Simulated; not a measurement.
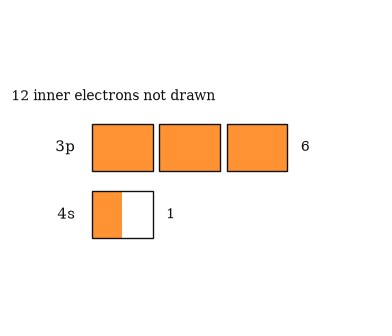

**Figure 1.** The outer shells as the input fills them: a box for each of the 2l + 1 orbitals, shaded by the share of the shell that is filled, with the electron count at the right.

Atomic calculation for K

- system: K, configuration [Ar] 4s1.
- method: scalar-relativistic Kohn-Sham, SCAN, spin-polarised, spherical densities, finite nucleus (a radial solver)

## Input
```
Z 19
configuration [Ar] 4s1
relativity scalar-relativistic
functional scan,scan
spin polarised
nucleus finite rms 3.4349 fm
c 137.035999084
```

Energies in input and log are in hartree, lengths in bohr (the nuclear radius in fm).

Hardware: 1 CPU thread, shared host.

## The program's output
```
1s      1   1.0000        -131.26529826
4s      1   1.0000          -0.79342164
1s      2   1.0000        -131.29476576
2s      2   1.0000         -14.85384337
2p      2   3.0000         -12.12987290
3s      2   1.0000          -2.78744175
3p      2   3.0000          -2.10506001
4s      2   0.0000          -0.22896816
Etot 1.409645878025496e+35
Ekin 3.3108675677557334e+19
Encl -2.945713305307826e+18
Eh 1.4096458780288648e+35
Exc -3.369092837136623e+23
err 4.788769577760253e+25
it 13
```

## What the run reported

- outcome: not converged
- total energy: 140964587802549603805653757576871936.0000 hartree
- kinetic energy: 33108675677557334016.0000 hartree
- electron–nucleus energy: −2945713305307826176.0000 hartree
- Hartree energy: 140964587802886478245927841408483328.0000 hartree
- exchange–correlation energy: −336909283713662310154240.0000 hartree
- SCF iterations: 13

## What went wrong

The run did not meet its convergence test in 13 iterations, so its last values are not results.

Time and hardware: the run behind this lasted 0.43 s of wall time on one thread (processor not recorded).
